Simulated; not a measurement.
# Calculations on GaH3SOCl2

Part 1: Relaxation

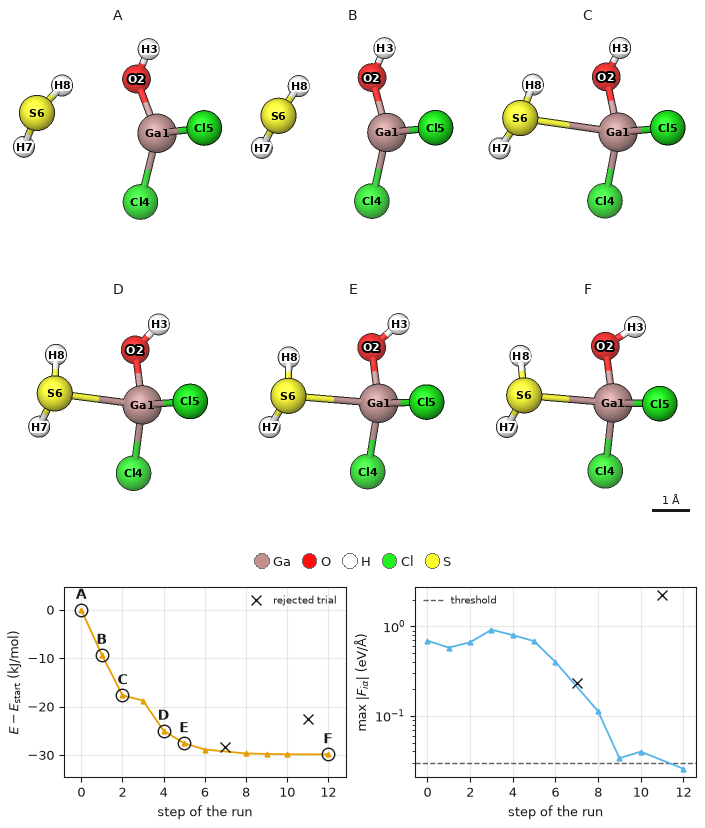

Frames of a relaxation of GaH$_{3}$SOCl$_{2}$, marked on the history of the run. The picture is a ball-and-stick view, seen at a tilt.

The run was meant to prepare an end point of a later path (reaction) calculation, from a guessed geometry; whether the relaxed structure still is that end point isn't judged here.

Method: RKS B3LYP-D4/def2-SVP.

The input:
```yaml
crystal:
  periodic: [false, false, false]
  atoms:
    - { symbol: Ga, position_ang: [-0.069921, -0.218092, 0.038856] }
    - { symbol: O, position_ang: [-0.127566, -0.419557, 1.81641] }
    - { symbol: H, position_ang: [-1.031795, -0.473683, 2.161969] }
    - { symbol: Cl, position_ang: [1.847619, -0.314727, -0.896078] }
    - { symbol: Cl, position_ang: [-1.8863, -0.142436, -1.09777] }
    - { symbol: S, position_ang: [0.543375, 2.880176, 1.453211] }
    - { symbol: H, position_ang: [1.857479, 2.637315, 1.244632] }
    - { symbol: H, position_ang: [0.38721, 1.704204, 2.16337] }
basis:
  gaussian: { orbitals: def2-SVP }
hamiltonian:
  xc: b3lyp
  dispersion: d4
relax:
  f_tol: 0.03
  max_steps: 50
```

Launched with:
```bash
dft run input.yaml --threads 4 --pin off --max-ram 5120MiB --backend cpu --events-out ev --progress --plain --runs-dir out
```

Q: Describe the path.

A: The atom that moves furthest after the best rigid fit is H3 (0.63 Å). Largest moves by element: H 0.63 Å, S 0.53 Å, Cl 0.43 Å, Ga 0.42 Å, O 0.19 Å. Near-neighbour distances that change, for instance: Ga1–S6 3.461 → 2.582 Å, Ga1–Cl4 2.136 → 2.173 Å, S6–H8 1.383 → 1.357 Å, Ga1–O2 1.790 → 1.803 Å. New bonds form, among them: Ga1–S6 (3.46 → 2.58 Å). Bond angles that change, for instance: Cl4–Ga1–Cl5 122.0° → 117.5°. Among other motions, groups turn about Ga1–O2 by about 50°. After 10 accepted moves (12 points after the start) the energy has fallen by 29.8 kJ/mol. The largest force component goes from 0.69 to 0.026 eV/Å. The line search rejected the trial steps at points 7, 11 of the run, counted from 0. Cost: 31 s on 4 threads of Arm Neoverse V1 (shared host), peak memory 0.32 GiB. From step 0 to 1: S6 moves most (0.19 Å), energy −9.31 kJ/mol. From step 1 to 2: S6 moves most (0.20 Å), energy −8.34 kJ/mol. From step 2 to 4: H atoms move most (0.30 Å), energy −7.34 kJ/mol. From step 4 to 5: H3 moves most (0.15 Å), energy −2.58 kJ/mol. From step 5 to 12: H3 moves most (0.17 Å), energy −2.29 kJ/mol.

```tsv
step	E − E(0), kJ/mol	largest force component, eV/Å	note
0	0.00	0.6926	
1	-9.31	0.5799	
2	-17.65	0.6654	
3	-18.75	0.9181	
4	-24.99	0.8007	
5	-27.56	0.6842	
6	-28.85	0.4011	
7	-28.39	0.2358	rejected
8	-29.67	0.1125	
9	-29.75	0.0336	
10	-29.83	0.0398	
11	-22.54	2.2230	rejected
12	-29.85	0.0256
```

Limits of the set-up: the start holds two separate molecules, 2.2 Å apart at their closest, whose relative position is a soft coordinate.

Part 2: Relaxation

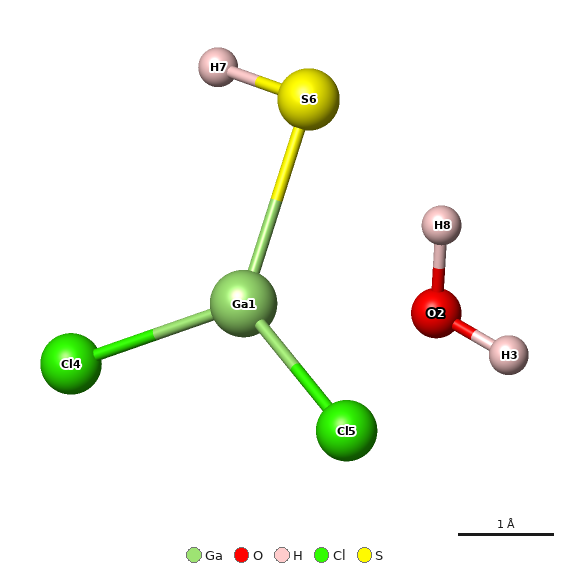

Starting structure of GaH3SOCl2. A ball-and-stick model, seen from a free direction.

The run was meant to prepare an end point of a later path (reaction) calculation, from a guessed geometry; whether the relaxed structure still is that end point isn't judged here.

All numbers below come from RKS B3LYP-D4/def2-SVP.

Input
```yaml
crystal:
  periodic: [false, false, false]
  atoms:
    - { symbol: Ga, position_ang: [0.246282, 0.690803, -0.347709] }
    - { symbol: O, position_ang: [-0.082407, -0.228288, 2.461108] }
    - { symbol: H, position_ang: [-1.02454, -0.434394, 2.54159] }
    - { symbol: Cl, position_ang: [1.987765, -0.351214, -1.040914] }
    - { symbol: Cl, position_ang: [-1.71669, 0.054455, -0.947741] }
    - { symbol: S, position_ang: [0.406687, 2.635412, 0.785045] }
    - { symbol: H, position_ang: [1.751907, 2.529838, 0.906012] }
    - { symbol: H, position_ang: [-0.048904, 0.756589, 2.527209] }
basis:
  gaussian: { orbitals: def2-SVP }
hamiltonian:
  xc: b3lyp
  dispersion: d4
relax:
  f_tol: 0.03
  max_steps: 50
```

Launched with:
```bash
dft run input.yaml --threads 4 --pin off --max-ram 5120MiB --backend cpu --events-out ev --progress --plain --runs-dir out
```

### Where does the relaxation end?

After 9 accepted moves (10 points after the start) the energy has fallen by 11.8 kcal/mol. The largest force component goes from 0.81 to 0.023 eV/Å. The line search rejected the trial step at point 8 of the run, counted from 0. H3 moves most after the best rigid fit: 0.53 Å. By element the largest moves are H 0.53 Å, O 0.45 Å, Ga 0.43 Å, Cl 0.38 Å, S 0.18 Å. Among the contacts that change: Ga1–O2 2.974 → 2.119 Å, Ga1–Cl5 2.149 → 2.183 Å, Ga1–S6 2.256 → 2.234 Å, Ga1–Cl4 2.145 → 2.162 Å. New bonds form, among them: Ga1–O2 (2.97 → 2.12 Å). Bond angles that change, for instance: H3–O2–H8 103.9° → 107.0°, Cl4–Ga1–Cl5 120.5° → 117.8°.

History of the run:

```csv
step,"E − E(0), kcal/mol","largest force component, eV/Å",note
0,0.00,0.8125,
1,-2.87,1.1781,
2,-7.84,1.2644,
3,-10.03,0.9732,
4,-11.30,0.5668,
5,-11.35,0.1856,
6,-11.60,0.3101,
7,-11.75,0.1090,
8,-11.73,0.0782,rejected
9,-11.78,0.0372,
10,-11.80,0.0227,
```

The structure at the end:

```xyz
8

Ga    0.2112    0.6602    0.0756
O    -0.0661   -0.1507    2.0137
H    -0.9437   -0.5706    2.0388
Cl    1.9045   -0.4521   -0.6805
Cl   -1.7791    0.0631   -0.5926
S     0.4718    2.7874    0.7080
H     1.8223    2.6979    0.7117
H    -0.1009    0.6181    2.6099
```

After the run, drawn alike:

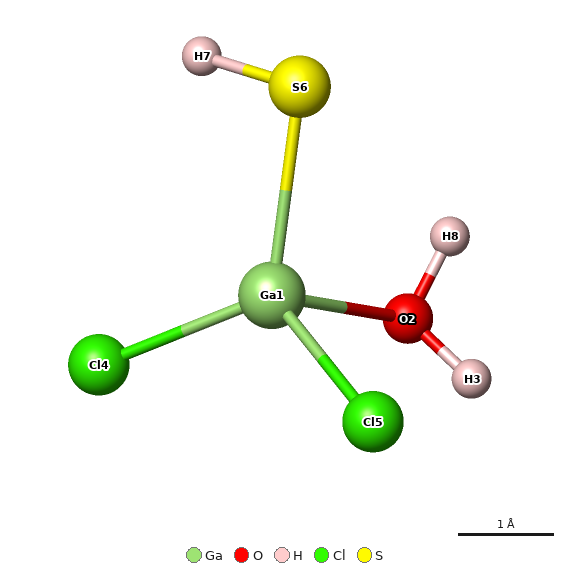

Limits of the set-up: the start holds two separate molecules, 2.6 Å apart at their closest, whose relative position is a soft coordinate.

Part 3: Path

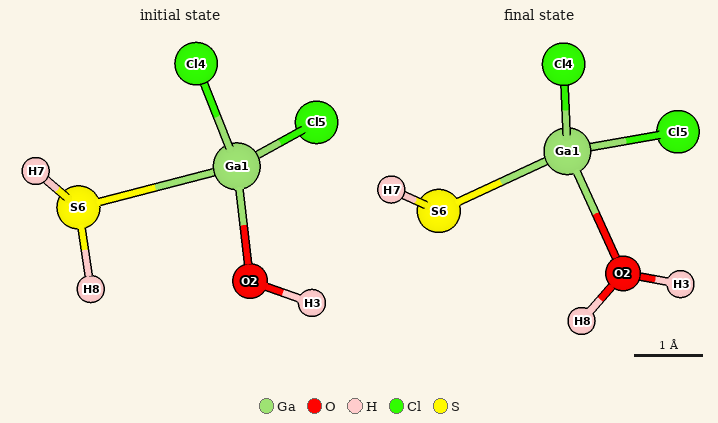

The two relaxed end points of a path for GaH3SOCl2. The picture is a ball-and-stick view, seen face on.

The calculation used an electronic-structure code, RKS B3LYP-D4/def2-SVP.

Set-up: 5 movable images; climbing image; force threshold 0.03 eV/Å; iteration limit 60.

Start:
```xyz
8

Ga   -0.0338    0.1441    0.2512
O    -0.2503   -0.3809    1.9624
H    -0.9078   -1.0802    2.0773
Cl    1.8779   -0.2702   -0.6953
Cl   -1.7770    0.2674   -1.0273
S     0.4386    2.5507    1.0572
H     1.7790    2.3869    0.9475
H     0.3934    2.0355    2.3116
```

End:
```xyz
8

Ga    0.2277    0.6562    0.0764
O    -0.1076   -0.1405    2.0113
H    -0.9933   -0.5437    2.0188
Cl    1.9159   -0.4911   -0.6373
Cl   -1.7584    0.0936   -0.6332
S     0.5143    2.7810    0.7056
H     1.8625    2.6662    0.7396
H    -0.1411    0.6316    2.6034
```

**What barrier does the band find between them, and by what path?**

Forward barrier 4.8 kcal/mol, backward barrier 19.2 kcal/mol, with image 3 at the top; the reaction energy is −14.3 kcal/mol. A hydrogen atom shifts from one atom to another. Breaking: S6–H8 (1.36 → 1.53 at the top → 2.94 Å). Forming: O2–H8 (2.52 → 1.42 at the top → 0.97 Å). The band is converged. At the top, the vibrational analysis gives one imaginary mode (759i cm⁻¹), as a transition state must have.

Energies of the converged images:

```json
{"image": "0", "path (Å)": "0.00", "E (kcal/mol)": "0.0"}
{"image": "1", "path (Å)": "0.41", "E (kcal/mol)": "0.3"}
{"image": "2", "path (Å)": "0.82", "E (kcal/mol)": "1.9"}
{"image": "3", "path (Å)": "1.24", "E (kcal/mol)": "4.8"}
{"image": "4", "path (Å)": "1.74", "E (kcal/mol)": "-8.9"}
{"image": "5", "path (Å)": "2.24", "E (kcal/mol)": "-13.6"}
{"image": "6", "path (Å)": "2.75", "E (kcal/mol)": "-14.3"}
```

The geometry at the top of the path:

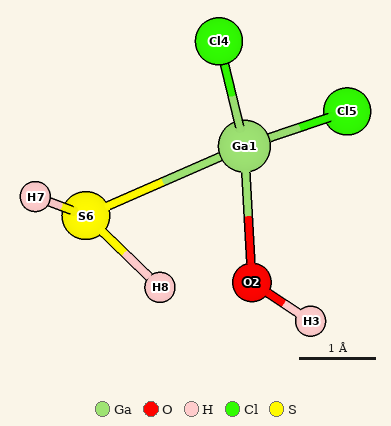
